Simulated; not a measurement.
# C₄H₁₂O₄SW (charge −1, doublet): what the fields show

Input

```
crystal:
  periodic: [false, false, false]
  atoms:
    - {symbol: W, position_ang: [0.010555, 0.002787, 0.588008]}
    - {symbol: S, position_ang: [0.044921, 0.007040, 2.781374]}
    - {symbol: O, position_ang: [1.729252, -0.727922, -0.079644]}
    - {symbol: C, position_ang: [2.945073, -0.060378, -0.241790]}
    - {symbol: H, position_ang: [3.530971, -0.513013, -1.081520]}
    - {symbol: H, position_ang: [3.576753, -0.138652, 0.679990]}
    - {symbol: H, position_ang: [2.799471, 1.024383, -0.455417]}
    - {symbol: O, position_ang: [0.729226, 1.734752, -0.060729]}
    - {symbol: C, position_ang: [0.057557, 2.954421, -0.169315]}
    - {symbol: H, position_ang: [-1.028641, 2.814363, -0.379650]}
    - {symbol: H, position_ang: [0.501896, 3.574177, -0.988854]}
    - {symbol: H, position_ang: [0.141073, 3.549335, 0.776175]}
    - {symbol: O, position_ang: [-1.730484, 0.727194, -0.026343]}
    - {symbol: C, position_ang: [-2.951816, 0.057525, -0.132599]}
    - {symbol: H, position_ang: [-3.579808, 0.515687, -0.939064]}
    - {symbol: H, position_ang: [-3.537232, 0.126565, 0.820796]}
    - {symbol: H, position_ang: [-2.813287, -1.025482, -0.361065]}
    - {symbol: O, position_ang: [-0.729942, -1.733385, -0.024759]}
    - {symbol: C, position_ang: [-0.062698, -2.953480, -0.151581]}
    - {symbol: H, position_ang: [1.015377, -2.814685, -0.401344]}
    - {symbol: H, position_ang: [-0.536101, -3.577123, -0.951720]}
    - {symbol: H, position_ang: [-0.112105, -3.544099, 0.799042]}
basis:
  gaussian: {orbitals: def2-SVP, initial_orbitals: start.molden}
total_charge: -1
magnetization: {spin_polarized: true, initial_magnetization: 1}
hamiltonian: {xc: pbe0, dispersion: d4}
scf: {omitted_lower_state_checks: [starts]}
output: {orbitals: {seedname: orbitals}}
```

Run with:

```sh
dft run in.yaml --threads 4 --pin off --events-out ev --progress --plain --max-ram 6963MiB
```

Geometry: PBE-D4/def2-SVP; core potentials replace the inner electrons of W.

All numbers below come from an electronic-structure code, UKS PBE0-D4/def2-SVP.

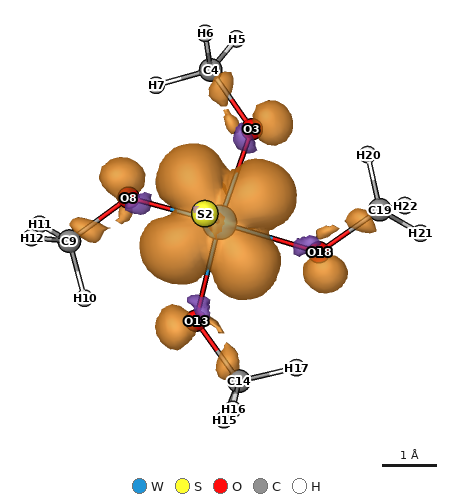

Figure 1. Isosurfaces of the spin density at +0.02 (orange) and −0.02 e/Å³ (purple), seen across its widest extent.

Which atoms carry the spin?

The unpaired spin (1 electron) lies mostly on W1 (about 0.8), in electrons by Hirshfeld's partition, with opposite, polarisation-induced spin on S2.

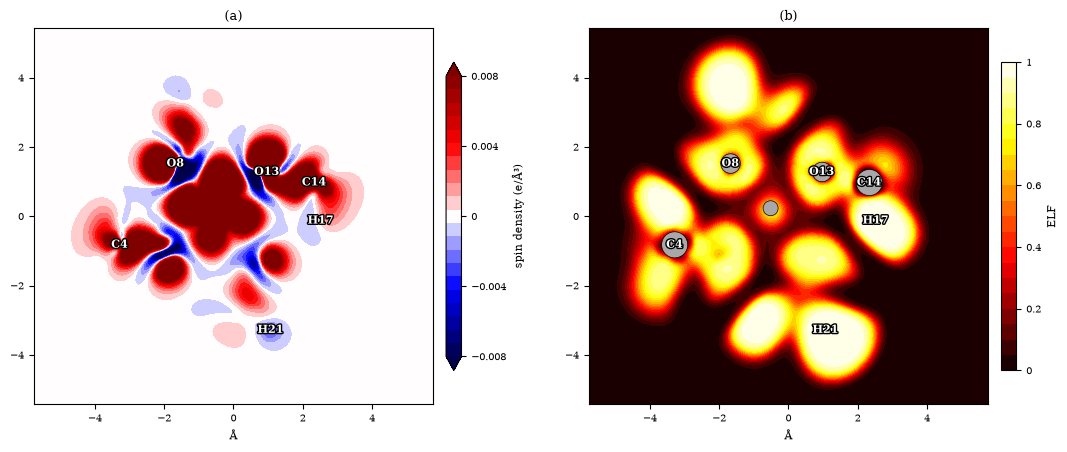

Figure 2. (a) spin density (α minus β); (b) electron localisation function on the plane of atoms O13, C14 and H17. Grey discs cover the atomic cores in the ELF map.

Read the bonding off the picture.

The plane passes through C, O and H nuclei.
C–O (1.40 Å): the ELF peaks at about 0.85 between the atoms, as expected for a shared but strongly polarised pair.
C–H (1.12 Å): the ELF climbs to about 1 towards the hydrogen, as it does in any bond to H: an ordinary covalent bond to hydrogen.

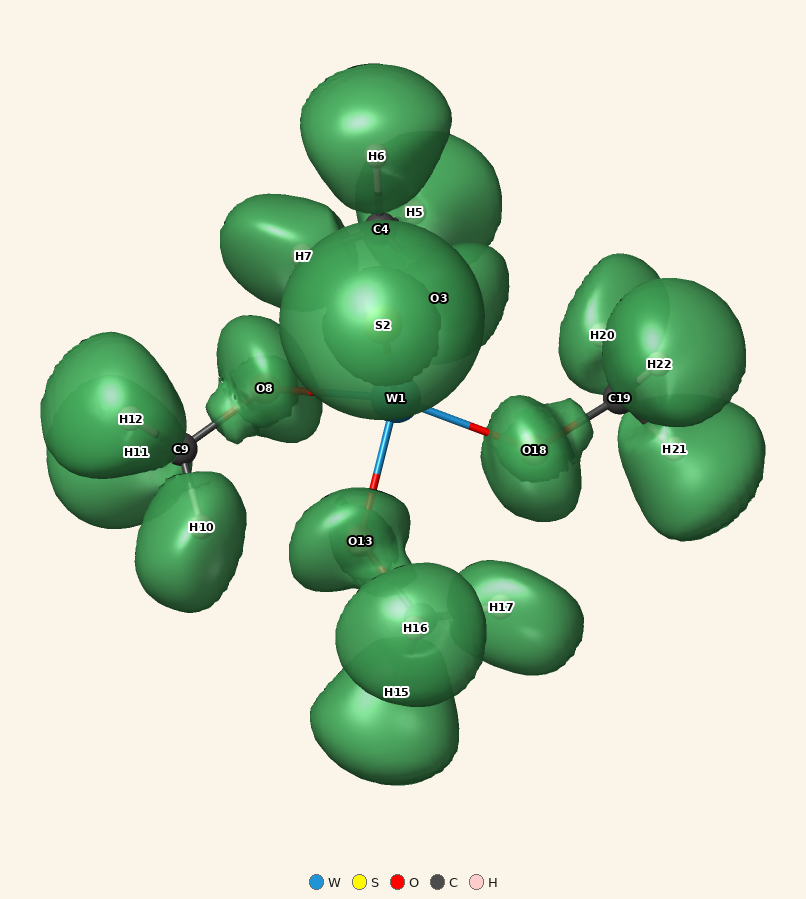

Figure 3. Isosurface of the ELF at 0.75 (green), seen at a tilt. Core shells and regions of very low density are left out.

What do the ELF domains correspond to?

At this value the surface marks out twelve regions around hydrogen nuclei, four regions on O in which the atom's valence shell and bonds are merged and one region wrapped around S (its valence shell). Along the contacts the grid gives the following. W–O (1.98 Å): the ELF peaks at about 0.85 in the valence shell of O, 0.6 Å from its nucleus, and drops to about 0.20 between the two atoms.

Cost: the PBE0-D4/def2-SVP single point behind this (22 atoms in its input) took 14 s of wall time on 4 threads of Arm Neoverse V1. The host was shared, and the program was a development build.
